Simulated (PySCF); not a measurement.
# NMR shielding calculation of C₄H₁₀O₂Si₂

C₄H₁₀O₂Si₂, SMILES CCO[SiH2]C#C[SiH2]O, computed with GIAO mPW1PW91/pcSseg-1 NMR shielding, non-relativistic, gas phase (PySCF 2.14.0).

The geometry comes from this level: GFN2-xTB. Figures and captions count atoms from 1; the log counts them from 0 in places.

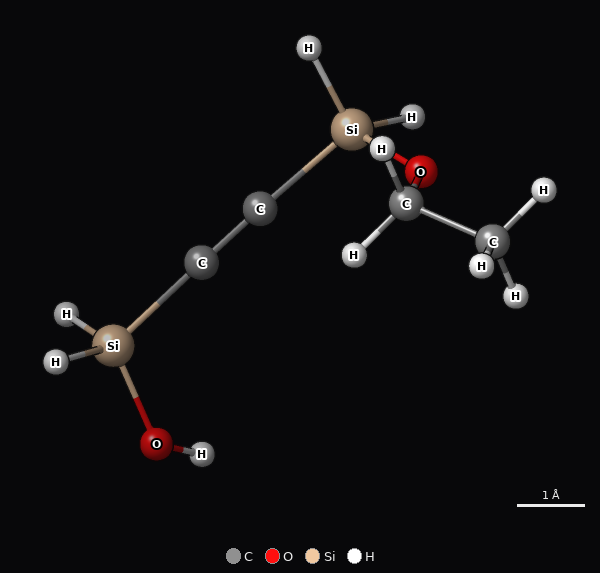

Figure 1. The structure (ball-and-stick view, seen at a tilt).

Input:
```
{"job": {"kind": "nmr", "xc": "mPW1PW91", "basis": "pcSseg-1", "pop": false}, "charge": 0, "multiplicity": 1}
C     -3.128624    -1.295720    -0.304723
C     -2.200036    -0.166347     0.114705
O     -1.513206    -0.533583     1.274791
Si    -0.360095     0.257077     2.094255
C      1.113167     0.616026     1.021101
C      2.052645     0.827191     0.286249
Si     3.509594     1.119875    -0.826065
O      3.873120    -0.225588    -1.668749
H     -3.838709    -1.508179     0.490814
H     -2.551189    -2.195272    -0.501495
H     -3.671410    -1.015690    -1.203302
H     -1.480877     0.052619    -0.685192
H     -2.778441     0.746539     0.307250
H     -0.072480    -0.740253     3.115232
H     -0.833944     1.554980     2.593877
H      3.192407     2.060175    -1.892189
H      4.633780     1.513409     0.029394
H      4.045538    -1.060940    -1.244225
```

The first line tells a small driver script what to run in PySCF; the rest is the geometry in Å.

Launched with:
```bash
OMP_NUM_THREADS=1 python <driver script> task.json out
```

Output:
```
coarse grid: 15968 points
cycle   1  E = -887.5281514718  dE =  8.503e-01  |g| = 1.012e+00  |ddm| = 3.885e+00
cycle   2  E = -887.2713983743  dE =  2.568e-01  |g| = 1.547e+00  |ddm| = 2.081e+00
cycle   3  E = -887.7134183456  dE = -4.420e-01  |g| = 1.469e-01  |ddm| = 1.442e+00
cycle   4  E = -887.7176719139  dE = -4.254e-03  |g| = 5.233e-02  |ddm| = 1.750e-01
cycle   5  E = -887.7183192657  dE = -6.474e-04  |g| = 1.575e-02  |ddm| = 6.134e-02
cycle   6  E = -887.7183547691  dE = -3.550e-05  |g| = 8.551e-03  |ddm| = 1.597e-02
cycle   7  E = -887.7183717976  dE = -1.703e-05  |g| = 2.533e-03  |ddm| = 7.048e-03
cycle   8  E = -887.7183731754  dE = -1.378e-06  |g| = 5.425e-04  |ddm| = 1.929e-03
final grid: 144824 points
cycle   9  E = -887.7865330645  dE = -2.779e-05  |g| = 7.252e-03  |ddm| = 2.567e-02
cycle  10  E = -887.7865232384  dE =  9.826e-06  |g| = 1.035e-02  |ddm| = 1.171e-02
cycle  11  E = -887.7865432315  dE = -1.999e-05  |g| = 1.040e-03  |ddm| = 7.090e-03
cycle  12  E = -887.7865434578  dE = -2.263e-07  |g| = 2.988e-04  |ddm| = 9.715e-04
cycle  13  E = -887.7865434685  dE = -1.070e-08  |g| = 2.200e-04  |ddm| = 3.241e-04
cycle  14  E = -887.7865434805  dE = -1.197e-08  |g| = 2.061e-05  |ddm| = 1.559e-04
cycle  15  E = -887.7865434805  dE = -7.776e-11  |g| = 9.301e-06  |ddm| = 2.372e-05
```

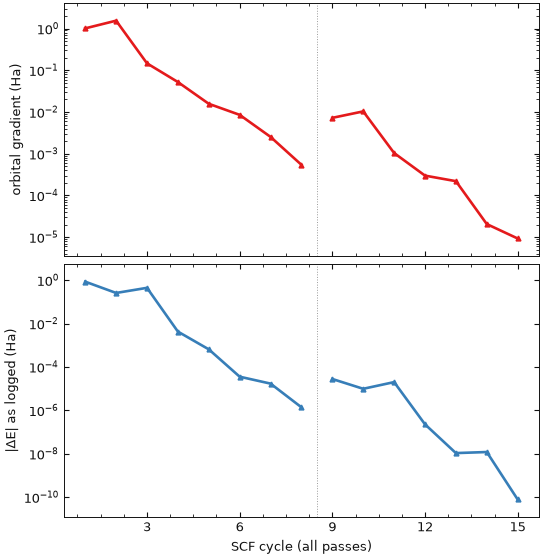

Figure 2. Convergence of the self-consistent field: orbital gradient and size of the energy change against the SCF cycle. The dotted line marks the change from a coarse to the final integration grid. The first 8 cycles use a coarse grid, the final grid takes over at cycle 9, and the field converges after 15 cycles in all.

```
converged SCF energy = -887.7865434805

GIAO shielding tensors (ppm)
atom      isotropic    diamagn.    paramagn.     s11        s22        s33       span
  0 C      165.303     246.808     -81.505    147.949    163.393    184.567     36.618
  1 C      123.669     247.322    -123.654     95.012    109.976    166.018     71.006
  2 O      300.017     398.637     -98.620    268.006    305.528    326.518     58.511
  3 Si     402.051     882.641    -480.590    355.254    383.372    467.527    112.273
  4 C       69.967     267.696    -197.729    -24.233    -22.956    257.089    281.322
  5 C       67.746     267.586    -199.840    -28.441    -27.828    259.507    287.948
  6 Si     399.436     880.722    -481.286    356.149    384.825    457.332    101.183
  7 O      315.401     389.022     -73.621    287.696    313.607    344.898     57.203
  8 H       30.234      27.788       2.446     26.563     28.361     35.778      9.215
  9 H       30.225      30.916      -0.690     26.491     28.886     35.299      8.808
 10 H       30.755      28.437       2.318     26.871     27.866     37.529     10.658
 11 H       27.663      35.645      -7.982     22.167     29.394     31.427      9.260
 12 H       27.952      31.231      -3.280     23.170     27.991     32.694      9.525
 13 H       26.893      30.081      -3.188     22.989     25.529     32.161      9.172
 14 H       26.794      29.814      -3.020     23.119     25.558     31.706      8.587
 15 H       26.900      29.447      -2.547     23.617     25.455     31.628      8.011
 16 H       26.664      27.117      -0.453     23.094     25.337     31.560      8.466
 17 H       30.607      32.791      -2.184     22.864     25.748     43.208     20.344
```

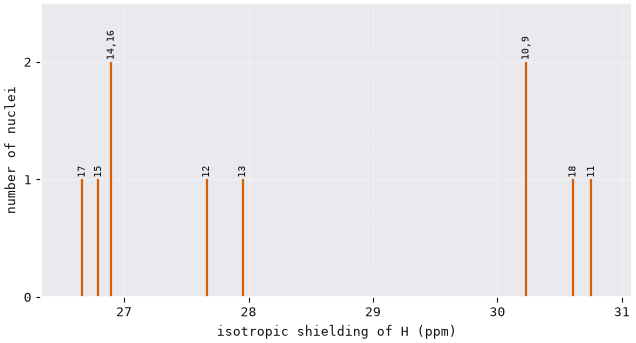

Figure 3. Isotropic shieldings of the hydrogen nuclei in this fixed geometry, labelled by atom number; shielding grows to the right, so chemical shift grows to the left. The least shielded is H17 (26.7 ppm), the most shielded H11 (30.8 ppm).

Key numbers:

```csv
quantity,value
outcome,converged
total energy,−887.786543 hartree
HOMO,−8.21 eV
LUMO,−0.81 eV
dipole moment,0.30 D
"isotropic shielding, C",67.7 to 165.3 ppm
"isotropic shielding, O",300.0 to 315.4 ppm
"isotropic shielding, Si",399.4 to 402.1 ppm
"isotropic shielding, H",26.7 to 30.8 ppm
hardware,"1 CPU thread, shared host"
wall time,24 s
peak memory,0.91 GiB
```

Remarks:

Settings chosen away from the usual ones: mPW1PW91/pcSseg-1.

Hardware used: one thread of Arm Neoverse V2. The machine was shared with other jobs.
